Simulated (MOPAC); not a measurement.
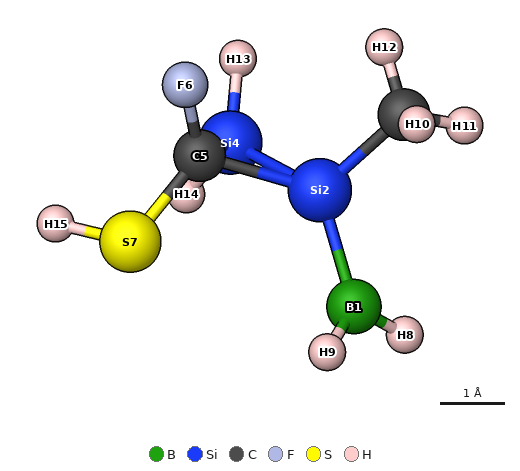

Fig. 1: The structure as given in the input (ball-and-stick view, seen at a tilt; atoms are numbered from 1 in the order of the input).

Excited-state calculation of C2H8BFSSi2 (part 1 of 3)

- system: C2H8BFSSi2
- method: INDO/S, RHF, COSMO solvent acetonitrile (MOPAC 23.2.5)

The geometry was optimised with MNDOD.

### Output
```
MOPAC v23.2.5
INDO CALCULATION RESULTS

 *  INDO       - The INDO Hamiltonian to be used
 *  MAXCI =  100 maximum CI states computed
 *  WRTCI =   12 maximum CI states printed
 *  CIS        - C.I. USES 1 ELECTRON EXCITATIONS ONLY
 *  C.I.=20    - 20 M.O.S TO BE USED IN C.I.
 *  EPS=35.7   - USE COSMO IMPLICIT SOLVATION MODEL
 *  N**2=1.806 - USED IN COSMO-CI
 *  1SCF       - DO 1 SCF AND THEN STOP
 *  THREADS=1  - MULTI-THREADING NOT USED
 *  AUX        - OUTPUT AUXILIARY INFORMATION
 *  WARNING: Specified print options may not behave as expected with INDO
INDO WRTCI=12 C.I.=20 MAXCI=100 EPS=35.7 N**2=1.806 CIS 1SCF AUX(PRECISION=9) THREADS=1
 C2H8BFSSi2 excited
 B[Si]1(C)[SiH2]C1(F)S
   ATOM   CHEMICAL          X               Y               Z
  NUMBER   SYMBOL      (ANGSTROMS)     (ANGSTROMS)     (ANGSTROMS)

     1       B         -1.18158300  *  -1.11619500  *   1.59620100  *
     2      Si          0.09320800  *  -0.42223300  *   0.34821500  *
     3       C          1.85475800  *  -0.88839200  *   0.79362900  *
     4      Si         -0.33686800  *  -0.03834800  *  -1.78459700  *
     5       C         -0.15121400  *   1.39528000  *  -0.45270400  *
     6       F          0.92424000  *   2.23705800  *  -0.51705900  *
     7       S         -1.63133100  *   2.26304500  *   0.09667100  *
     8       H         -1.42929900  *  -2.25277900  *   1.61058400  *
     9       H         -1.73110700  *  -0.45728200  *   2.38099200  *
    10       H          2.14065200  *  -0.44863600  *   1.77907500  *
    11       H          1.95362300  *  -1.99822800  *   0.86396900  *
    12       H          2.57693800  *  -0.51990500  *   0.02583500  *
    13       H          0.69128600  *  -0.15058000  *  -2.74425300  *
    14       H         -1.60563800  *  -0.18187800  *  -2.38202300  *
    15       H         -2.06891200  *   2.92535600  *  -0.98025400  *

          CARTESIAN COORDINATES

    NO.       ATOM           X           Y           Z

     1         B         -1.1816     -1.1162      1.5962
     2        Si          0.0932     -0.4222      0.3482
     3         C          1.8548     -0.8884      0.7936
     4        Si         -0.3369     -0.0383     -1.7846
     5         C         -0.1512      1.3953     -0.4527
     6         F          0.9242      2.2371     -0.5171
     7         S         -1.6313      2.2630      0.0967
     8         H         -1.4293     -2.2528      1.6106
     9         H         -1.7311     -0.4573      2.3810
    10         H          2.1407     -0.4486      1.7791
    11         H          1.9536     -1.9982      0.8640
    12         H          2.5769     -0.5199      0.0258
    13         H          0.6913     -0.1506     -2.7443
    14         H         -1.6056     -0.1819     -2.3820
    15         H         -2.0689      2.9254     -0.9803

           Empirical Formula: C2 H8 B Si2 F S  =    15 atoms

      MOLECULAR POINT GROUP   :   C1

      RHF CALCULATION, NO. OF DOUBLY OCCUPIED LEVELS = 20

 Summary of symmetry occupancy in each shell:

 SHELL
    1   20
    v   16
 TOTAL  36

                     MOLECULAR ORBITALS

    ROOT NO.    1           2           3           4           5           6

           -45.99421   -32.29654   -29.42220   -24.22624   -22.47712   -21.14726

  S  B   1   0.00665     0.10491     0.06810    -0.12085     0.64592    -0.16982
 PX  B   1   0.00214     0.04967    -0.00466    -0.00234    -0.02366     0.01768
 PY  B   1   0.00453     0.01173     0.03723    -0.01013    -0.02281     0.01201
 PZ  B   1  -0.00276    -0.02560    -0.02881     0.02683     0.02814    -0.03965

  S Si   2   0.07425     0.34734     0.17477    -0.27387     0.21286     0.00803
 PX Si   2   0.01466     0.15927    -0.14041     0.06002    -0.15887    -0.00427
 PY Si   2   0.06223    -0.01714     0.15090    -0.09204    -0.12170    -0.01368
 PZ Si   2  -0.02771     0.01997    -0.11032     0.14293     0.18187    -0.11469

  S  C   3   0.02708     0.67168    -0.22496     0.12838    -0.07000     0.00749
 PX  C   3  -0.00602     0.00852    -0.03066     0.07339    -0.09352     0.02386
 PY  C   3   0.00998    -0.00103     0.02259    -0.04350    -0.03342    -0.00903
 PZ  C   3  -0.00634    -0.00002    -0.02122     0.05913     0.05488    -0.04034

  S Si   4   0.07307     0.13423     0.27741    -0.37446    -0.10494     0.32561
 PX Si   4   0.02615     0.02721    -0.03236    -0.06039    -0.05305    -0.03862
 PY Si   4   0.05274     0.01079     0.09921    -0.02804    -0.05888    -0.02136
 PZ Si   4   0.04186     0.07366     0.13149    -0.10455     0.00363    -0.03815

  S  C   5   0.35493     0.13254     0.47033    -0.12295    -0.14687    -0.19752
 PX  C   5   0.21271    -0.03620    -0.22014    -0.16629    -0.09022    -0.22216
 PY  C   5   0.16629    -0.08937    -0.08545     0.30048    -0.00037    -0.23540
 PZ  C   5  -0.01171     0.01219     0.02075     0.08368     0.06376    -0.07216

  S  F   6   0.85223    -0.12884    -0.27319     0.05252     0.14991     0.30113
 PX  F   6  -0.15533    -0.00188    -0.09996    -0.07230     0.16243     0.55634
 PY  F   6  -0.12316    -0.03144    -0.05054     0.17707     0.19407     0.37806
 PZ  F   6   0.00932     0.00497     0.00624     0.04829     0.02232    -0.09854

  S  S   7   0.08324     0.07732     0.50891     0.58392     0.07359     0.13887
 PX  S   7   0.06595     0.01941     0.12605     0.02177    -0.02012    -0.13662
 PY  S   7  -0.01179    -0.02819    -0.10678     0.08927    -0.01497     0.01752
 PZ  S   7  -0.02205    -0.01379    -0.10954    -0.11478     0.02112    -0.05382

  S  H   8   0.00034     0.04097     0.01541    -0.05815     0.37812    -0.10569

  S  H   9   0.00282     0.03455     0.03834    -0.05597     0.37114    -0.11524

  S  H  10   0.01158     0.31843    -0.11702     0.09757    -0.02138    -0.02333

  S  H  11   0.00691     0.31796    -0.12383     0.09625    -0.00752     0.00884

  S  H  12   0.01776     0.32156    -0.10293     0.04873    -0.11503     0.03658

  S  H  13   0.01767     0.03899     0.05339    -0.14993    -0.07116     0.15612

  S  H  14   0.00698     0.02651     0.09440    -0.10961    -0.01712     0.18893

  S  H  15   0.02514     0.02328     0.18521     0.29623     0.01701     0.12036

    ROOT NO.    7           8           9          10          11          12

           -19.19535   -18.10508   -17.15342   -16.37338   -16.15756   -15.61636

  S  B   1   0.12468    -0.02593    -0.01396     0.10483    -0.05636    -0.01653
 PX  B   1  -0.04343     0.00776     0.01529    -0.20779     0.12191     0.06556
 PY  B   1  -0.10230     0.01332     0.02159     0.04315     0.08900     0.02742
 PZ  B   1   0.04658    -0.01373    -0.00364     0.20135    -0.06060    -0.04001

  S Si   2  -0.16824    -0.11438     0.08187    -0.36673     0.06355     0.25773
 PX Si   2   0.02117    -0.08541     0.06195    -0.08385    -0.01982     0.15625
 PY Si   2  -0.20770    -0.04165     0.03329     0.20942     0.02933    -0.02359
 PZ Si   2   0.01834     0.04497     0.02491    -0.01448     0.18618     0.04756

  S  C   3   0.00618     0.02820    -0.01691     0.02623    -0.00334    -0.00767
 PX  C   3   0.01068     0.07525    -0.06202     0.42618    -0.18434    -0.15605
 PY  C   3  -0.09733    -0.09475     0.09925     0.35455     0.10019     0.52089
 PZ  C   3  -0.00017     0.09325    -0.02407     0.07369     0.61046    -0.07063

  S Si   4   0.38806     0.16015     0.12850     0.03300     0.03035    -0.00712
 PX Si   4   0.00455    -0.14819    -0.00834    -0.04632    -0.11373     0.13996
 PY Si   4  -0.03903    -0.05007    -0.18405     0.08435     0.04060    -0.06879
 PZ Si   4  -0.28480    -0.15832    -0.19251    -0.10459    -0.08262     0.00743

  S  C   5  -0.15769     0.09369    -0.12911     0.05677     0.00325    -0.08600
 PX  C   5   0.16599    -0.25038     0.13521    -0.04116     0.02003     0.05312
 PY  C   5   0.20777     0.19190     0.03200    -0.02520    -0.01079     0.00147
 PZ  C   5  -0.22019     0.08717     0.24988    -0.00423    -0.00976     0.00431

  S  F   6  -0.08359     0.01448    -0.01103     0.00224    -0.00096    -0.00251
 PX  F   6  -0.30297    -0.29800     0.07232     0.15357     0.08780    -0.31495
 PY  F   6  -0.12245     0.50115    -0.16390    -0.14200    -0.15257     0.39970
 PZ  F   6  -0.23342     0.15496     0.81156    -0.04218    -0.10883    -0.11884

  S  S   7   0.05190    -0.19798     0.11129     0.00590    -0.00003    -0.01044
 PX  S   7  -0.15849     0.38139    -0.06003     0.03149    -0.03734    -0.04539
 PY  S   7   0.21813    -0.23888     0.09421    -0.09488    -0.01831     0.13946
 PZ  S   7  -0.11116     0.05078     0.08669     0.03113    -0.00064    -0.02355

  S  H   8   0.15081    -0.02388    -0.02754     0.05793    -0.12508    -0.04484

  S  H   9   0.06482    -0.01847    -0.00534     0.26750    -0.06724    -0.04512

  S  H  10  -0.02787     0.06274    -0.00277     0.27503     0.46148     0.09617

  S  H  11   0.08218     0.09633    -0.09338    -0.26476    -0.06826    -0.46693

  S  H  12  -0.01546    -0.03159     0.00420     0.29759    -0.43969     0.11063

  S  H  13   0.32460     0.08171     0.17420     0.04305    -0.01549     0.08573

  S  H  14   0.27245     0.22333     0.14804     0.08006     0.12173    -0.10769

  S  H  15   0.20111    -0.28180     0.03627    -0.05933     0.00575     0.07918

    ROOT NO.   13          14          15          16          17          18

           -14.58293   -13.95527   -13.88925   -13.07208   -11.63927   -10.66544

  S  B   1  -0.01319     0.00939    -0.00011    -0.00450    -0.10180    -0.02052
 PX  B   1   0.01232    -0.12790    -0.00912    -0.00843    -0.25900    -0.06513
 PY  B   1   0.20872     0.19329     0.51016    -0.11305    -0.19120    -0.00176
 PZ  B   1   0.06532     0.20224     0.11587    -0.11503     0.33810     0.05619

  S Si   2   0.04991    -0.11704     0.11257    -0.00354    -0.16955     0.04210
 PX Si   2   0.07956    -0.01359    -0.05428    -0.25280     0.51123    -0.02423
 PY Si   2   0.00399     0.12634     0.03814     0.08512     0.08669     0.05888
 PZ Si   2   0.11333    -0.09866     0.06191    -0.18498    -0.11698    -0.15159

  S  C   3   0.00282    -0.01221     0.00616    -0.04484     0.09352    -0.02015
 PX  C   3  -0.12393     0.03818     0.00203     0.26257    -0.38429     0.05301
 PY  C   3  -0.04055    -0.17909    -0.05690    -0.08494     0.02933    -0.03205
 PZ  C   3  -0.07924     0.19044    -0.11642     0.14852    -0.01971     0.05473

  S Si   4  -0.00295     0.01993     0.00099     0.04851     0.02307     0.02732
 PX Si   4   0.28830     0.39531    -0.32272    -0.02400    -0.14844    -0.03682
 PY Si   4  -0.09529     0.11781    -0.04784    -0.08227     0.14039    -0.17303
 PZ Si   4  -0.23077     0.05123     0.04297     0.16784     0.04496     0.07771

  S  C   5  -0.06750     0.08215    -0.08661    -0.09556     0.06723     0.01532
 PX  C   5  -0.03066     0.03004     0.12446     0.24407     0.01521     0.00187
 PY  C   5   0.10379    -0.16927    -0.03201    -0.19402    -0.10290    -0.03569
 PZ  C   5   0.16070    -0.09372     0.01065     0.01161    -0.10654     0.15010

  S  F   6   0.00085    -0.00519     0.00372     0.00505    -0.00755    -0.00961
 PX  F   6   0.10171    -0.10551    -0.15553    -0.26024    -0.01889     0.09592
 PY  F   6  -0.13015     0.27009     0.04116     0.19471     0.11166    -0.01387
 PZ  F   6  -0.29026     0.21730    -0.06073     0.00109     0.04406    -0.11662

  S  S   7   0.28713    -0.10683    -0.01192     0.27383     0.11227    -0.04684
 PX  S   7   0.12679    -0.09962    -0.17710    -0.31331    -0.05425     0.53848
 PY  S   7  -0.14566     0.12330     0.03209     0.05581    -0.00700     0.73413
 PZ  S   7   0.44364    -0.15290     0.00562     0.50631     0.21701     0.14874

  S  H   8  -0.18833    -0.14874    -0.45567     0.10679     0.17078    -0.00295

  S  H   9   0.13605     0.28218     0.34937    -0.13245     0.16857     0.05845

  S  H  10  -0.09864     0.09370    -0.11161     0.12508    -0.04765     0.03965

  S  H  11   0.02514     0.16653     0.04363     0.08283    -0.00747     0.03021

  S  H  12  -0.02583    -0.16034     0.05548     0.00485    -0.17397    -0.02898

  S  H  13   0.34047     0.25855    -0.25771    -0.09331    -0.16904    -0.07191

  S  H  14  -0.15147    -0.36488     0.27648    -0.00095     0.14023     0.05058

  S  H  15  -0.29559     0.14937     0.06265    -0.15962    -0.12568     0.05673

    ROOT NO.   19          20          21          22          23          24

            -9.56721    -9.24514    -0.34894     0.10044     0.78738     1.70443

  S  B   1  -0.08767     0.05852    -0.39304    -0.15631    -0.14169     0.35777
 PX  B   1  -0.15831     0.15354    -0.34128     0.63180    -0.19099     0.10281
 PY  B   1  -0.12742    -0.04798    -0.06499    -0.17879     0.00074    -0.00914
 PZ  B   1   0.10328    -0.07156     0.03313     0.66079    -0.10251     0.07279

  S Si   2   0.08413    -0.03798     0.53517     0.16462     0.08766    -0.02123
 PX Si   2   0.06343     0.00626    -0.10448    -0.04715    -0.00058     0.08098
 PY Si   2   0.33601     0.37064    -0.11985     0.03949     0.35472    -0.02560
 PZ Si   2  -0.15720     0.45263    -0.09665     0.05772     0.31807    -0.41594

  S  C   3  -0.01292    -0.00126    -0.13548    -0.12932    -0.01272     0.00425
 PX  C   3   0.01010     0.01205     0.17408     0.12679     0.01825    -0.01087
 PY  C   3  -0.07419    -0.06872    -0.03788    -0.03609    -0.02565     0.00294
 PZ  C   3   0.04225    -0.09688     0.04976     0.02404    -0.01213     0.01700

  S Si   4  -0.08949    -0.17574    -0.29995     0.07136     0.45432    -0.07207
 PX Si   4  -0.01146    -0.06976    -0.03569     0.00942    -0.00348     0.00441
 PY Si   4  -0.40002     0.36914     0.30353    -0.02220     0.15944     0.50434
 PZ Si   4  -0.09348    -0.36357    -0.18420     0.01800     0.04287     0.00270

  S  C   5  -0.02604     0.20428    -0.10798    -0.07799    -0.44930    -0.35814
 PX  C   5   0.09732     0.10912    -0.02778    -0.01052     0.02589     0.10483
 PY  C   5  -0.05696    -0.28346     0.06011     0.03548     0.03552    -0.11842
 PZ  C   5   0.57523     0.10550    -0.12819    -0.04658     0.00016     0.24250

  S  F   6   0.00521    -0.02248     0.00964     0.00647     0.05146     0.05002
 PX  F   6  -0.06902    -0.00704    -0.01530    -0.01221    -0.11171    -0.11538
 PY  F   6   0.03070     0.14602    -0.02349    -0.01328    -0.07620    -0.05425
 PZ  F   6  -0.25502    -0.04287     0.02548     0.00721     0.00793    -0.01832

  S  S   7  -0.08392    -0.05426     0.01646     0.02711     0.07731     0.10683
 PX  S   7  -0.12002    -0.06089     0.04145     0.01804     0.20766     0.21014
 PY  S   7  -0.20731     0.21420    -0.01024    -0.02381    -0.07482    -0.08434
 PZ  S   7  -0.26374     0.08013    -0.00491    -0.02199    -0.09732    -0.13923

  S  H   8   0.12414     0.05815     0.14080     0.06931     0.10313    -0.21237

  S  H   9   0.01512    -0.13670     0.16743     0.06068     0.02988    -0.19565

  S  H  10   0.00582    -0.12336     0.04536     0.02157    -0.03175     0.02271

  S  H  11   0.07809     0.06707     0.02466     0.02756     0.03845    -0.00440

  S  H  12  -0.06434     0.06101     0.01918     0.07099    -0.00283    -0.01875

  S  H  13   0.06999     0.10244     0.15430    -0.06159    -0.26617     0.06707

  S  H  14   0.07796     0.12481     0.14757    -0.03647    -0.29881     0.10380

  S  H  15   0.14577     0.06347    -0.01472    -0.02957    -0.01258    -0.05067

    ROOT NO.   25          26          27          28          29          30

             2.25267     3.08122     3.53308     4.33662     4.52371     5.50056

  S  B   1  -0.19844    -0.28768     0.03641     0.14018     0.01151    -0.00316
 PX  B   1   0.04706     0.20398     0.00888    -0.19225    -0.03730    -0.08099
 PY  B   1   0.02072     0.07352    -0.00486    -0.15546    -0.00472     0.69156
 PZ  B   1  -0.01797    -0.09749     0.05942     0.26000     0.03161     0.25979

  S Si   2  -0.07660    -0.21606     0.01264     0.14460     0.02222     0.00659
 PX Si   2  -0.12121    -0.35871    -0.04873    -0.24569    -0.12172     0.03370
 PY Si   2  -0.46961     0.03558     0.10671     0.08137     0.03910    -0.02846
 PZ Si   2  -0.07696     0.00276    -0.05603    -0.07433    -0.01210    -0.04948

  S  C   3   0.05615     0.42425     0.09592     0.44802     0.14633     0.00859
 PX  C   3  -0.03163    -0.16925    -0.01651     0.12255     0.03146     0.02288
 PY  C   3   0.03138     0.04856    -0.00063    -0.02457    -0.01310    -0.01367
 PZ  C   3  -0.00529    -0.04496    -0.00445     0.02727    -0.00045    -0.00973

  S Si   4   0.27171    -0.13010    -0.02539     0.03601     0.00455    -0.00191
 PX Si   4  -0.03548    -0.00865     0.00566    -0.22325     0.70222    -0.02512
 PY Si   4   0.29045     0.05197     0.04847    -0.05040    -0.00961    -0.00196
 PZ Si   4  -0.23351     0.25832     0.05249    -0.23534    -0.18038    -0.02738

  S  C   5   0.17932    -0.14323    -0.08650     0.05969     0.00894     0.00729
 PX  C   5   0.06690     0.07837    -0.10226    -0.05710    -0.01683    -0.01134
 PY  C   5  -0.02646    -0.14997     0.08808     0.09853     0.03230     0.00630
 PZ  C   5   0.48906     0.03046    -0.06003    -0.09931    -0.04314    -0.00923

  S  F   6  -0.02845     0.03648     0.01909    -0.00949    -0.01099     0.00078
 PX  F   6   0.05159    -0.07120    -0.03046     0.02892     0.01888    -0.00063
 PY  F   6   0.04135    -0.04402    -0.03732     0.00085     0.01897    -0.00240
 PZ  F   6  -0.05102     0.00431     0.01112     0.00463     0.01373     0.00047

  S  S   7  -0.09077     0.06994    -0.24972    -0.00240     0.01250     0.00059
 PX  S   7  -0.11447     0.12135     0.14270    -0.10500    -0.00402    -0.01436
 PY  S   7   0.02056    -0.02218    -0.26112     0.08865    -0.01040     0.02335
 PZ  S   7   0.10109    -0.09865     0.51623    -0.03075    -0.03213    -0.01536

  S  H   8   0.10091     0.25317    -0.00820    -0.21444    -0.01335     0.48704

  S  H   9   0.16448     0.24812    -0.05877    -0.20722    -0.03875    -0.44789

  S  H  10   0.00128    -0.17712    -0.04561    -0.27476    -0.06961     0.00519

  S  H  11  -0.05545    -0.17637    -0.04308    -0.26207    -0.08480    -0.01361

  S  H  12  -0.00348    -0.16462    -0.05046    -0.27487    -0.10129    -0.02459

  S  H  13  -0.24850     0.23858     0.04101    -0.00589    -0.47782    -0.00071

  S  H  14  -0.24640     0.14673     0.03004    -0.25502     0.41686    -0.02170

  S  H  15   0.11151    -0.05186     0.70754    -0.10560    -0.02153    -0.02413

    ROOT NO.   31          32          33          34          35          36

             6.09249     6.68819     7.01480     7.02057     7.11705     9.59133
```

Time and hardware: the MOPAC run behind this (15 atoms in its input) took 0.06 s (wall time) on one thread of Arm Neoverse V1. The command was `mopac calc.mop`. The host was shared, so the time is rough.
